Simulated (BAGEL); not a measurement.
# UHF/STO-3G (density fitting with qzvpp-jkfit) run of C2H3BF (SMILES [H]/[C]=C\BF)

Aim: the vertical doublet–quartet gap of C2H3BF at UHF/STO-3G (density fitting with qzvpp-jkfit), from 2 runs. 

The results are computed with BAGEL 1.2.2.

1 further run of the same task is left out (set aside as unsound or not needed).

### 1 Starting point

The species is C2H3BF (7 atoms), meant as a doublet with charge 0. SMILES: `[H]/[C]=C\BF`. The shape is that of a GFN2-xTB optimisation.

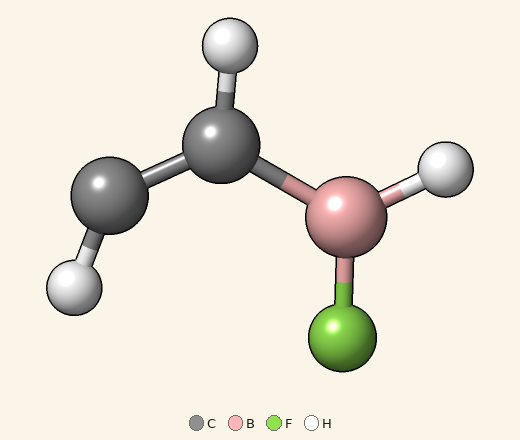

Viewed from a chosen angle; carbon grey, boron pink, fluorine green, hydrogen white.

### 2 A single-point energy at UHF/STO-3G (density fitting with qzvpp-jkfit)

File job.json:

```json
{ "bagel": [

{
  "title": "molecule",
  "basis": "sto-3g",
  "df_basis": "qzvpp-jkfit",
  "angstrom": true,
  "geometry": [
    { "atom": "C", "xyz": [   -1.058670,    1.087830,   -0.170310 ] },
    { "atom": "C", "xyz": [   -0.022110,    0.555310,    0.414520 ] },
    { "atom": "B", "xyz": [    0.633300,   -0.796470,   -0.011420 ] },
    { "atom": "F", "xyz": [    0.123450,   -1.476110,   -1.015100 ] },
    { "atom": "H", "xyz": [   -1.686760,    0.812830,   -0.990720 ] },
    { "atom": "H", "xyz": [    0.435300,    1.069120,    1.254490 ] },
    { "atom": "H", "xyz": [    1.575490,   -1.252500,    0.518530 ] }
  ]
},
{ "title": "uhf", "nopen": 1 },
{ "title": "print", "file": "orbitals.molden", "orbitals": true }

]}
```

Run with:

```sh
$ BAGEL_NUM_THREADS=1 BAGEL job.json > job.out
```

Output:

```text
* using 1 threads per process

  ===============================================================
  ===============================================================

  *** Geometry ***

  { "atom" : "C", "xyz" : [     -2.000596,      2.055701,     -0.321839 ] },
  { "atom" : "C", "xyz" : [     -0.041782,      1.049384,      0.783329 ] },
  { "atom" : "B", "xyz" : [      1.196764,     -1.505110,     -0.021581 ] },
  { "atom" : "F", "xyz" : [      0.233287,     -2.789444,     -1.918261 ] },
  { "atom" : "H", "xyz" : [     -3.187514,      1.536026,     -1.872189 ] },
  { "atom" : "H", "xyz" : [      0.822598,      2.020344,      2.370643 ] },
  { "atom" : "H", "xyz" : [      2.977245,     -2.366882,      0.979880 ] },

  Number of auxiliary basis functions:      356

  Since a DF basis is specified, we compute 2- and 3-index integrals:
    o Being stored without compression. Storage requirement is 0.002 GB

  Number of basis functions:       23
  Number of electrons      :       29

    * METHOD: MOLECULE                             0.08

  *** Open-shell HF ***

  === Nuclear Repulsion ===
    91.4713090683

      * DIIS with orbital gradients will be used.

  === UHF iteration (sto-3g) ===
      0       -198.81695692          0.03821949           0.01
      1       -198.89234742          0.01409026           0.01
      2       -198.90301640          0.00626731           0.01
      3       -198.90573954          0.00246664           0.01
      4       -198.90795841          0.00081800           0.01
      5       -198.90942967          0.00036816           0.01
      6       -198.91175515          0.00022331           0.01
      7       -198.91381731          0.00020963           0.01
      8       -198.91515261          0.00020046           0.01
      9       -198.91756504          0.00014715           0.01
     10       -198.91725385          0.00010767           0.01
     11       -198.91780462          0.00002909           0.01
     12       -198.91773859          0.00003554           0.01
     13       -198.91780535          0.00000521           0.01
     14       -198.91780540          0.00000202           0.01
     15       -198.91780545          0.00000063           0.01
     16       -198.91780545          0.00000024           0.01
     17       -198.91780545          0.00000011           0.01
     18       -198.91780545          0.00000005           0.01
     19       -198.91780545          0.00000002           0.01
     20       -198.91780545          0.00000002           0.01
     21       -198.91780545          0.00000001           0.01
     22       -198.91780545          0.00000001           0.01
    * SCF iteration converged.

    * S^2 (UHF) is 1.0956

    * Permanent dipole moment:
           (    0.077124,    -0.121875,    -0.020459) a.u.

    * METHOD: UHF                                  0.33

    * METHOD: PRINT                                0.00

  ===============================================================
```

Run time: 0.56 s. Hardware: 1 thread of Arm Neoverse V2, shared host.

### 3 The quartet

File job.json:

```json
{ "bagel" : [

{
  "title" : "molecule",
  "basis" : "sto-3g",
  "df_basis" : "qzvpp-jkfit",
  "angstrom" : true,
  "geometry" : [
    { "atom" : "C", "xyz" : [      -1.058670,       1.087830,      -0.170310 ] },
    { "atom" : "C", "xyz" : [      -0.022110,       0.555310,       0.414520 ] },
    { "atom" : "B", "xyz" : [       0.633300,      -0.796470,      -0.011420 ] },
    { "atom" : "F", "xyz" : [       0.123450,      -1.476110,      -1.015100 ] },
    { "atom" : "H", "xyz" : [      -1.686760,       0.812830,      -0.990720 ] },
    { "atom" : "H", "xyz" : [       0.435300,       1.069120,       1.254490 ] },
    { "atom" : "H", "xyz" : [       1.575490,      -1.252500,       0.518530 ] }
  ]
},

{
  "title" : "uhf",
  "nopen" : 3
},

{
  "title" : "print",
  "file" : "orbitals.molden",
  "orbitals" : true
}

]}
```

Run with:

```sh
$ BAGEL_NUM_THREADS=1 BAGEL job.json > job.out
```

Output:

```text
* using 1 threads per process

  ===============================================================
  ===============================================================

  *** Geometry ***

  { "atom" : "C", "xyz" : [     -2.000596,      2.055701,     -0.321839 ] },
  { "atom" : "C", "xyz" : [     -0.041782,      1.049384,      0.783329 ] },
  { "atom" : "B", "xyz" : [      1.196764,     -1.505110,     -0.021581 ] },
  { "atom" : "F", "xyz" : [      0.233287,     -2.789444,     -1.918261 ] },
  { "atom" : "H", "xyz" : [     -3.187514,      1.536026,     -1.872189 ] },
  { "atom" : "H", "xyz" : [      0.822598,      2.020344,      2.370643 ] },
  { "atom" : "H", "xyz" : [      2.977245,     -2.366882,      0.979880 ] },

  Number of auxiliary basis functions:      356

  Since a DF basis is specified, we compute 2- and 3-index integrals:
    o Being stored without compression. Storage requirement is 0.002 GB

  Number of basis functions:       23
  Number of electrons      :       29

    * METHOD: MOLECULE                             0.08

  *** Open-shell HF ***

  === Nuclear Repulsion ===
    91.4713090683

      * DIIS with orbital gradients will be used.

  === UHF iteration (sto-3g) ===
      0       -198.66962558          0.03659576           0.01
      1       -198.76392376          0.01269021           0.01
      2       -198.78089681          0.00561790           0.01
      3       -198.78623122          0.00310874           0.01
      4       -198.78897711          0.00118316           0.01
      5       -198.78951108          0.00031447           0.01
      6       -198.78955471          0.00008038           0.01
      7       -198.78955651          0.00003335           0.01
      8       -198.78955729          0.00001038           0.01
      9       -198.78955746          0.00000418           0.01
     10       -198.78955750          0.00000132           0.01
     11       -198.78955750          0.00000044           0.01
     12       -198.78955750          0.00000015           0.01
     13       -198.78955750          0.00000006           0.01
     14       -198.78955750          0.00000002           0.01
     15       -198.78955750          0.00000001           0.01
    * SCF iteration converged.

    * S^2 (UHF) is 3.7662

    * Permanent dipole moment:
           (    0.077245,    -0.261531,    -0.130047) a.u.

    * METHOD: UHF                                  0.25

    * METHOD: PRINT                                0.00

  ===============================================================
```

Wall time 0.48 s (1 thread of Arm Neoverse V2, shared host).

### 4 Outcome

Level: UHF/STO-3G (density fitting with qzvpp-jkfit).

| quantity | value |
| --- | --- |
| doublet: total energy | -198.91781 Eh |
| doublet: dipole moment | 0.37 D |
| doublet: ⟨S²⟩ | 1.096 |
| quartet: total energy | -198.78956 Eh |
| quartet: dipole moment | 0.77 D |
| quartet: ⟨S²⟩ | 3.766 |
| vertical energy of the quartet above the doublet | 3.490 eV |

**Reading.** At this shape the quartet lies 3.49 eV (337 kJ/mol) above the doublet. In a minimal basis such a difference can be off by several eV, whatever the method. ⟨S²⟩ (doublet) is 1.10 where a pure doublet has 0.75: the reference is spin-contaminated.
